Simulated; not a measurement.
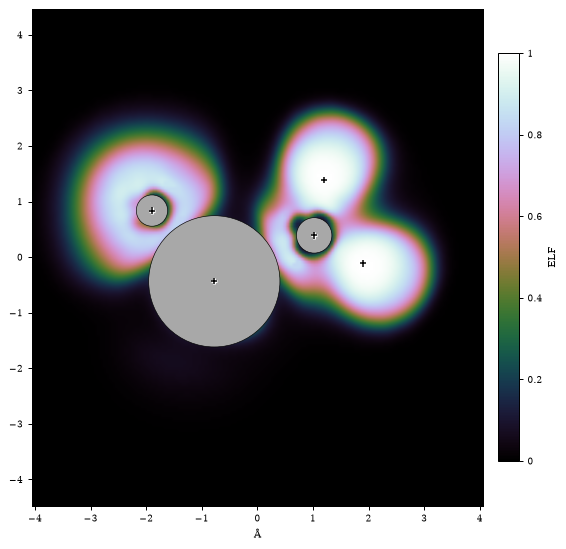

The ELF on a plane through atoms (crosses mark nuclei in the plane; grey discs cover the cores).

Computed with an electronic-structure code, isolated molecule in a Gaussian basis; Kohn-Sham density functional theory, functional PBE0.

Candidates:
A. AlH5O4Si
B. C2H6MoOS
C. H5N2NbO2

Which candidate gave the map?

Candidate C: H5N2NbO2 on the plane of atoms N1, Nb3 and O4, which holds N, Nb, O and H. Nb–O (1.70 Å): the ELF peaks at about 0.80 in the valence shell of O, 0.5 Å from its nucleus, and drops to about 0.40 between the two atoms. Nb–N (1.98 Å): the ELF peaks at about 0.85 in the valence shell of N, 0.6 Å from its nucleus, and is about 0.30 at the midpoint.

Run times: 3 timed runs behind this (inputs of 10 to 11 atoms) took 7.8 to 16 s of wall time each, on 2 threads of Arm Neoverse V1. The hosts were shared, and the program was a development build.
